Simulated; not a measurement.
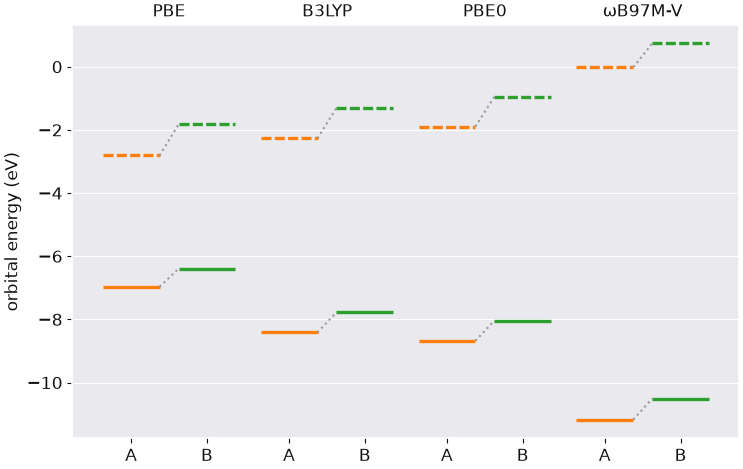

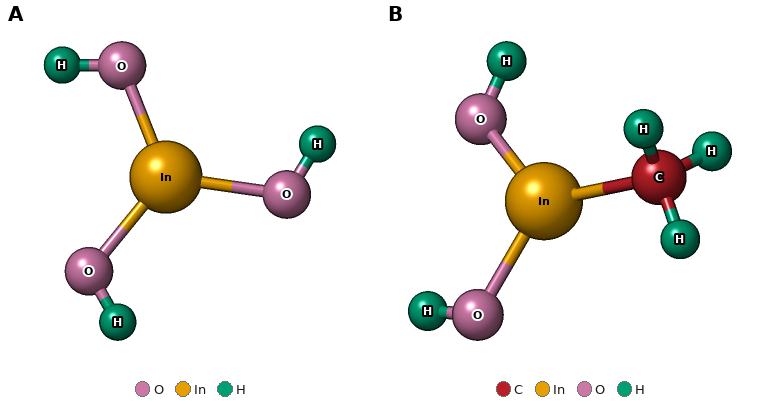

One change: A, InH₃O₃ (SMILES [OH][In]([OH])[OH]), becomes B, CH₅InO₂ (SMILES [CH3][In]([OH])[OH]). OH on In is replaced by CH₃. HOMO (solid) and LUMO (dashed) computed in def2-TZVPP at PBE0-D4/def2-TZVP geometries, both minima by their frequencies, gas phase. Empty levels above zero depend strongly on the basis.

Question: What does the change do to HOMO and LUMO?

Answer: PBE: the HOMO rises by 0.57 eV, the LUMO rises by 0.98 eV, and the separation goes from 4.16 to 4.57 eV. B3LYP: the HOMO rises by 0.64 eV, the LUMO rises by 0.96 eV, and the separation goes from 6.14 to 6.47 eV. PBE0: the HOMO rises by 0.63 eV, the LUMO rises by 0.94 eV, and the separation goes from 6.78 to 7.09 eV. ωB97M-V: the HOMO rises by 0.67 eV, the LUMO rises by 0.75 eV, and the separation goes from 11.16 to 11.25 eV.

Question: Do the functionals agree on the effect?

Answer: They agree on the direction for both levels; the HOMO shift lies between 0.57 and 0.67 eV and the LUMO shift between 0.75 and 0.98 eV, while the separations themselves differ by up to 7.0 eV between functionals.

Caveats: core potentials past krypton; spin-orbit coupling is left out, and with In it can shift these values.
